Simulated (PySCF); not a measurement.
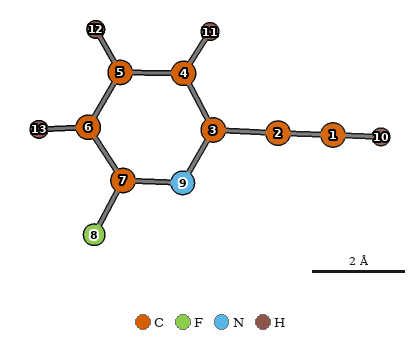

Fig. 1: The structure as given in the input (ball-and-stick view, seen on its broad side; atoms are numbered from 1 in the order of the input). Bond lengths as drawn: C–C 1.20 to 1.42 Å, C–F 1.34 Å, C–H 1.05 to 1.08 Å and C–N 1.31 to 1.33 Å.

Excited-state calculation, with input and output: C₇H₄FN

System: C₇H₄FN.
Method: TDDFT PBE0/def2-SVPD, vertical, gas phase, core orbitals frozen in the response (PySCF 2.14.0).

The geometry comes from this level: GFN2-xTB.

Input file:
```
{"job": {"kind": "uv", "xc": "PBE0", "basis": "def2-SVPD", "nstates": 6, "ntriplets": 2}, "charge": 0, "multiplicity": 1}
C      3.166544    -1.019416    -0.392764
C      2.015230    -0.699851    -0.277760
C      0.661130    -0.304072    -0.132691
C      0.337854     0.898801     0.499118
C     -0.997914     1.244679     0.619596
C     -1.967938     0.394328     0.114362
C     -1.519252    -0.771332    -0.492887
F     -2.419040    -1.626049    -0.999214
N     -0.267571    -1.125310    -0.621763
H      4.171393    -1.303899    -0.497088
H      1.120259     1.535155     0.880939
H     -1.283755     2.167507     1.102335
H     -3.021330     0.609945     0.180089
```

The first line tells a small driver script what to run in PySCF; the rest is the geometry in Å.

Run on 1 CPU thread, shared host.

Run as:
```bash
OMP_NUM_THREADS=1 python <driver script> task.json out
```

Output:
```
coarse grid: 12232 points
cycle   1  E = -422.7788633071  dE =  1.699e+00  |g| = 5.559e-01  |ddm| = 1.304e+01
cycle   2  E = -422.7467679156  dE =  3.210e-02  |g| = 7.152e-01  |ddm| = 3.295e+00
cycle   3  E = -422.8441825069  dE = -9.741e-02  |g| = 8.524e-02  |ddm| = 1.559e+00
cycle   4  E = -422.8455841234  dE = -1.402e-03  |g| = 3.862e-02  |ddm| = 2.655e-01
cycle   5  E = -422.8459232417  dE = -3.391e-04  |g| = 1.386e-02  |ddm| = 1.202e-01
cycle   6  E = -422.8459675223  dE = -4.428e-05  |g| = 4.233e-03  |ddm| = 4.460e-02
cycle   7  E = -422.8459708517  dE = -3.329e-06  |g| = 2.277e-03  |ddm| = 1.367e-02
final grid: 122544 points
cycle   8  E = -422.9051741408  dE = -2.681e-05  |g| = 7.779e-03  |ddm| = 1.874e-01
cycle   9  E = -422.9051492178  dE =  2.492e-05  |g| = 1.305e-02  |ddm| = 5.092e-02
cycle  10  E = -422.9051871101  dE = -3.789e-05  |g| = 2.356e-03  |ddm| = 2.716e-02
cycle  11  E = -422.9051885313  dE = -1.421e-06  |g| = 6.351e-04  |ddm| = 6.324e-03
cycle  12  E = -422.9051886179  dE = -8.662e-08  |g| = 1.178e-04  |ddm| = 1.209e-03
cycle  13  E = -422.9051886204  dE = -2.499e-09  |g| = 3.938e-05  |ddm| = 4.854e-04
cycle  14  E = -422.9051886207  dE = -2.930e-10  |g| = 2.080e-05  |ddm| = 2.011e-04
```

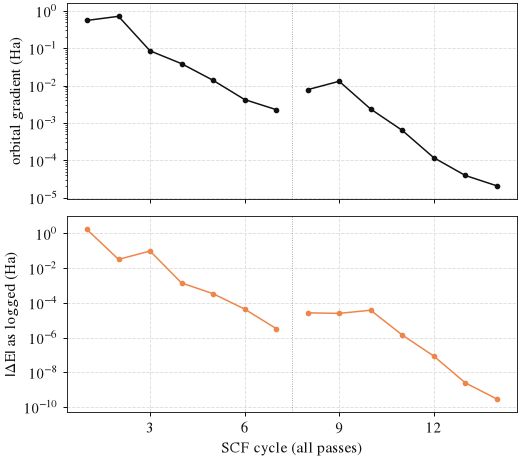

Fig. 2: Convergence of the self-consistent field: orbital gradient and size of the energy change against the SCF cycle. The dotted line marks the change from a coarse to the final integration grid. The first 7 cycles use a coarse grid, the final grid takes over at cycle 8, and the field converges after 14 cycles in all.

```
converged SCF energy = -422.9051886207

Static polarisability (au): isotropic 88.234, principal 48.486 82.492 133.724

Singlet excitations
state   eV       nm        f      main configurations
  1   4.9650    249.7   0.25271   H->L 0.81, H->L+1 0.09
  2   5.0449    245.8   0.00155   H-1->L 0.90, H-2->L 0.09
  3   5.1941    238.7   0.00000   H-2->L 0.87, H-1->L 0.09
  4   5.5353    224.0   0.11942   H->L+1 0.57, H-3->L 0.26, H->L 0.12
  5   5.8393    212.3   0.00093   H-1->L+1 0.87, H-2->L+1 0.11
  6   6.3159    196.3   0.09420   H-3->L 0.50, H->L+1 0.26, H-4->L 0.15

Triplet excitations (Tamm-Dancoff, eV): 3.4674 4.4008
```

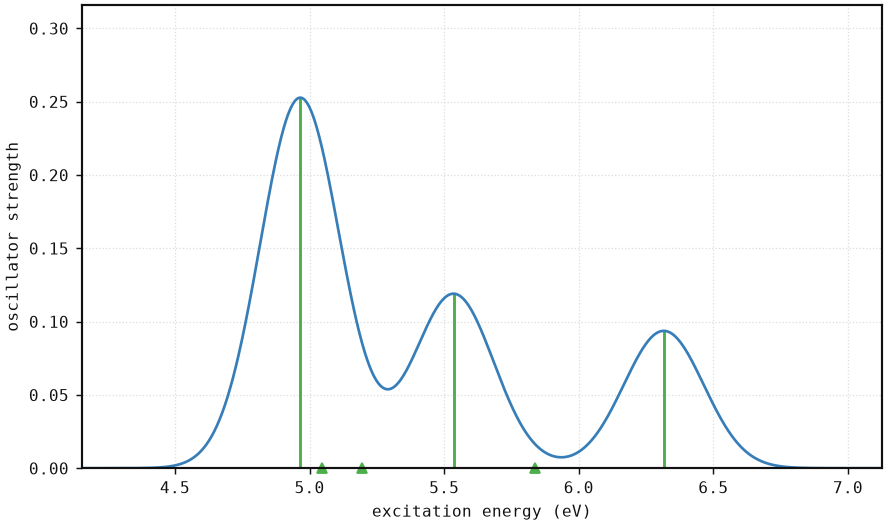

Fig. 3: Computed excitations as sticks (degenerate states added up, dark ones marked on the axis), with a Gaussian envelope of 0.35 eV full width at half maximum, scaled to the tallest. Of the 6 states the lowest lies at 4.96 eV (f = 0.253); the strongest line is at 4.96 eV, or 250 nm (f = 0.253).

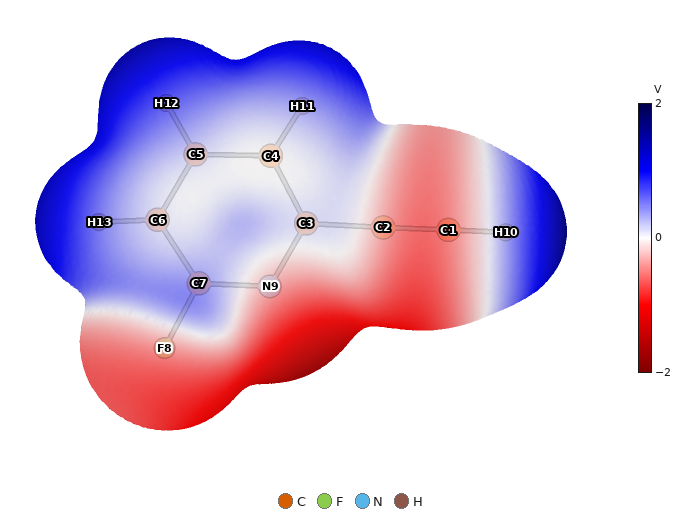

Fig. 4: The molecular electrostatic potential painted on the density surface at 0.002 e/bohr³, seen at a tilt; the colour scale runs from red (negative) to blue (positive).

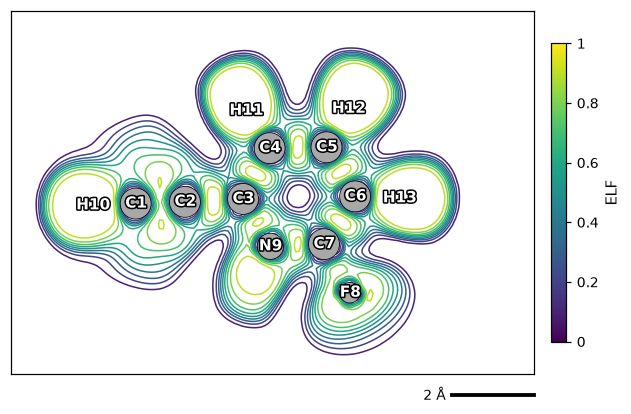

Fig. 5: Electron localisation function on the molecular plane. Grey discs, where drawn, cover atomic cores. C–C (1.20 Å): the ELF peaks at about 0.85 between the atoms (a double or triple bond). C–N (1.31 Å): the ELF peaks at about 0.95 between the atoms (a multiple bond by its length, whose ELF region spreads away from the axis). C–F (1.34 Å): the ELF peaks at about 0.85 between the atoms (a polar covalent bond). C–H (1.05 Å): the ELF climbs to about 1 towards the hydrogen, as it does in any bond to H; a covalent bond by its length.

Results in brief:

| quantity | value |
| --- | --- |
| outcome | converged |
| total energy | −422.905189 hartree |
| HOMO | −7.40 eV |
| LUMO | −1.75 eV |
| dipole moment | 3.37 D |
| mean polarisability | 88.23 a.u. |
| lowest singlet excitation | 4.96 eV |
| wall time | 29 s |
| peak memory | 0.86 GiB |

Hardware used: one thread of Arm Neoverse V2. The machine was shared with other jobs.
